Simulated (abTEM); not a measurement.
# AlFe₃C along [001]: contrast against defocus

AlFe₃C in the cubic space group Pm3̄m; a = 3.765 Å. Simulated picture (abTEM, multislice) for a parallel beam of 300 keV electrons through 19 Å of crystal, with a spherical aberration of 10 µm and a 35 mrad aperture. Underfocus counts as positive. On the right, the intensity at the marked columns in five pictures at separate settings of the focus.

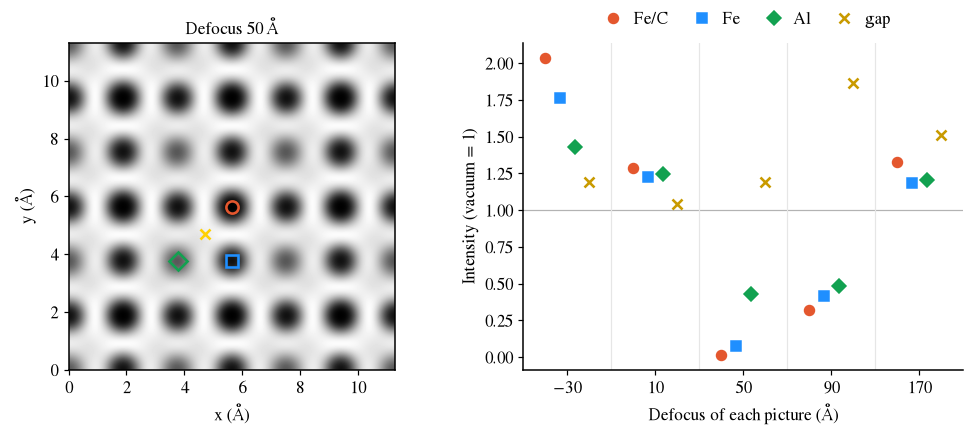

The Fe/C column is dark at a defocus of 50 Å (0.01 of the vacuum level) and bright at −30 Å (2.04). Whether atoms look dark or bright is a matter of focus, which is why such pictures are read beside a simulation. In the picture shown, the darkest of these places is the Fe/C column (0.01) and the brightest the gap (1.19). The run says nothing on whether this crystal structure is the stable one.

Run time: 5.1 s on 1 thread of AMD EPYC 9R14 (Zen 4), shared host (abTEM, HRTEM image, AlFe3C).
